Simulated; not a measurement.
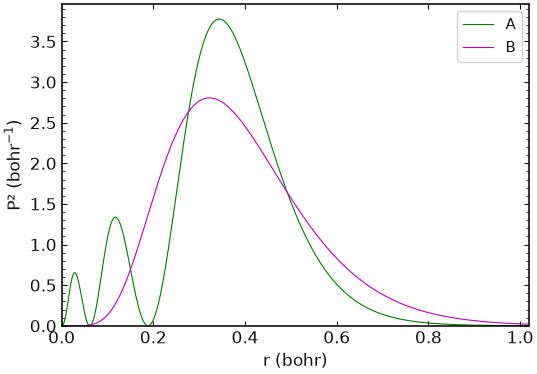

The polonium ion Po²⁷⁺; electrons: [Kr] 4d10 4f11 (4f5/2: 6, 4f7/2: 5). Theory: Dirac Kohn-Sham, PBE, spin-unpolarised, spherical densities, finite nucleus (computed with the in-house radial solver).

The plot shows the radial probability densities P² (large components) of 4p1/2 and 4f7/2.

Question: Which curve belongs to which orbital?

Answer: A is 4p1/2; B is 4f7/2. 4p1/2: outer maximum at 0.344 bohr, ⟨r⟩ = 0.363 bohr, 2 nodes, eigenvalue −1574 eV; 4f7/2: outer maximum at 0.323 bohr, ⟨r⟩ = 0.392 bohr, 0 nodes, eigenvalue −914.8 eV.

Run time: the run behind this took 0.14 s (wall time) on one thread (processor not recorded).
